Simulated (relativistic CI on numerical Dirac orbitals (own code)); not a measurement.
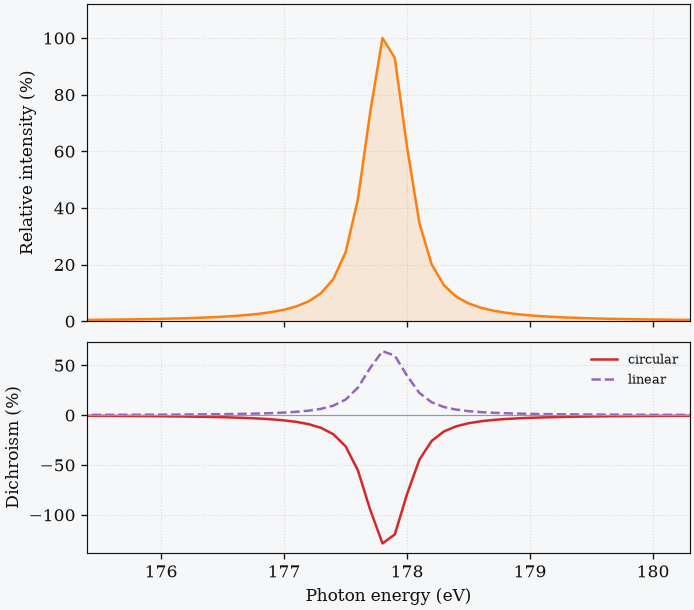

Computed core-level spectrum (absorption) of an ion of charge +2 in a field of D3h symmetry with B20 = 620, B40 = −540, B60 = 50, B66 = 120 cm⁻¹ (Wybourne parameters). Multiplet model: relativistic Dirac–Coulomb–Breit theory, one configuration a step, Slater integrals scaled by 1, 10 K, Voigt broadening (Lorentzian 0.3 eV, Gaussian 0.2 eV full widths), computed with a radial Dirac CI code. Dichroism is for the ground state at zero temperature, magnetised by a magnetic field of 10 T along z (linear: z less the mean of x and y).

### Identify the element and the shell or line.

N₄,₅ X-ray absorption of Tm²⁺, initial configuration [Xe] 4f¹³. The main maxima lie at 177.8 eV (100), heights in % of the largest; the centroid is at 177.8 eV. The ground state has S = 0.50. The circular dichroism (Δm = −1 less Δm = +1) is largest at 177.8 eV, −129 % of the isotropic maximum. The magnetised ground state has ⟨Lz⟩ = −1.29 and ⟨Sz⟩ = −0.21.

Limits of the model: free-ion energies, so absolute edge positions are off by a few eV from solids; core and valence shell share one n, so the strongest features autoionise and are far broader and can lie several eV off in experiment.
